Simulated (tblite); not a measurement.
# Frequency calculation, with input and output: C$_{4}$H$_{9}$Si (charge +1)

System: C$_{4}$H$_{9}$Si, charge +1, SMILES C1CC[SiH+]C1.
Method: GFN2-xTB harmonic vibrations, gas phase (tblite 0.8.0).

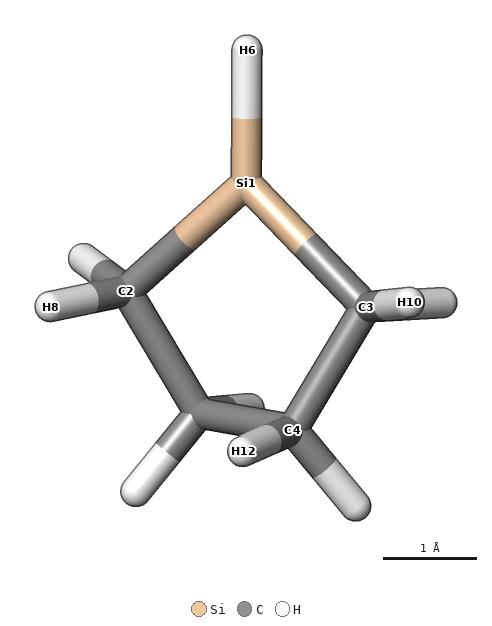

The structure (stick view, seen at a tilt; atoms are numbered from 1 in the order of the input). Bond lengths as drawn: C–C 1.53 to 1.55 Å, C–H 1.09 Å, C–Si 1.89 Å and H–Si 1.45 Å.

**Input**
```
{"job": {"kind": "ir", "xc": "GFN2-xTB", "basis": "xTB"}, "charge": 1, "multiplicity": 1}
Si    -0.891932     0.681623    -0.313841
C     -0.439947    -0.394701     1.172086
C      0.877603     1.173801    -0.757327
C      1.692740     0.731173     0.484868
C      1.094875    -0.565723     1.034636
H     -2.168083     1.013544    -0.918741
H     -0.944325    -1.360146     1.222231
H     -0.674269     0.119251     2.108651
H      1.219944     0.626502    -1.640180
H      1.030166     2.230537    -0.978013
H      2.738754     0.591000     0.219389
H      1.644252     1.508113     1.248149
H      1.310558    -1.386088     0.349595
H      1.533939    -0.814705     1.998604
```

The first line tells a small driver script what to run in tblite; the rest is the geometry in Å.

Run as:
```bash
OMP_NUM_THREADS=1 python <driver script> task.json out
```

**The program's output**
```
mode    cm-1     km/mol
  1     138.4      0.56
  2     248.8      0.15
  3     401.5     36.75
  4     418.4      3.08
  5     466.7     62.54
  6     524.0     22.06
  7     663.2     20.92
  8     728.5     77.85
  9     754.3      8.48
 10     806.3     90.47
 11     880.1     18.88
 12     900.4      0.02
 13     926.7      1.35
 14     983.5      0.11
 15    1017.6      7.55
 16    1072.8     24.72
 17    1105.8     17.76
 18    1162.5      4.44
 19    1167.0      3.83
 20    1222.6      0.32
 21    1237.0      9.71
 22    1302.8      0.90
 23    1323.5      1.31
 24    1408.4      0.36
 25    1408.7     64.49
 26    1475.5     12.75
 27    1482.6      5.80
 28    2395.0     75.20
 29    2956.1      1.73
 30    2957.0      7.40
 31    2997.6      3.23
 32    3000.3     12.23
 33    3002.0      0.78
 34    3013.1     20.63
 35    3034.1      0.64
 36    3038.9      3.22
ZPE 308.768  H(298)-E 326.585  G(298)-E 234.650 kJ/mol  S 308.35 J/(mol K)
```

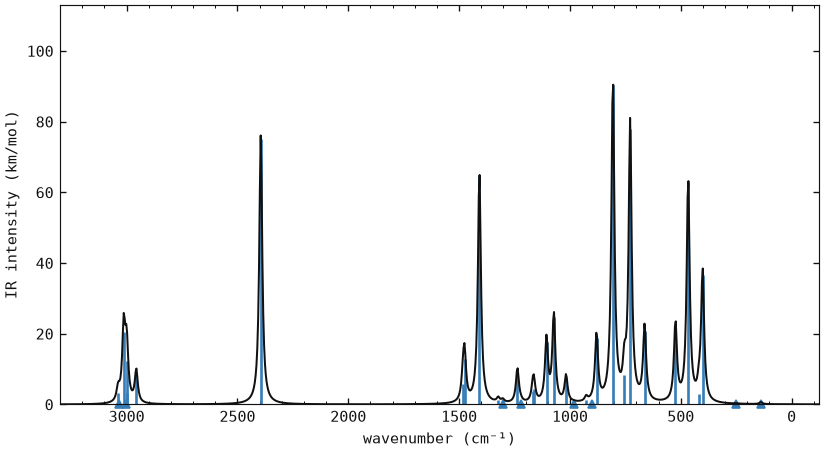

Harmonic infrared spectrum, unscaled: sticks (degenerate modes added up, dark ones marked on the axis) with a Lorentzian envelope of 16 cm⁻¹ full width, scaled to the tallest stick. 36 modes from 138 to 3039 cm⁻¹, none imaginary. The strongest line is at 806 cm⁻¹ (90 km/mol).

**Summary**

```tsv
quantity	value
outcome	converged
total energy	−392.9542 eV
zero-point energy	73.7970 kcal/mol
hardware	1 CPU thread, shared host
peak memory	0.34 GiB
```

The GFN2-xTB harmonic vibrations run behind this (14 atoms in its input) took 0.41 s of wall time on one thread of Arm Neoverse V1. The machine was shared with other jobs.
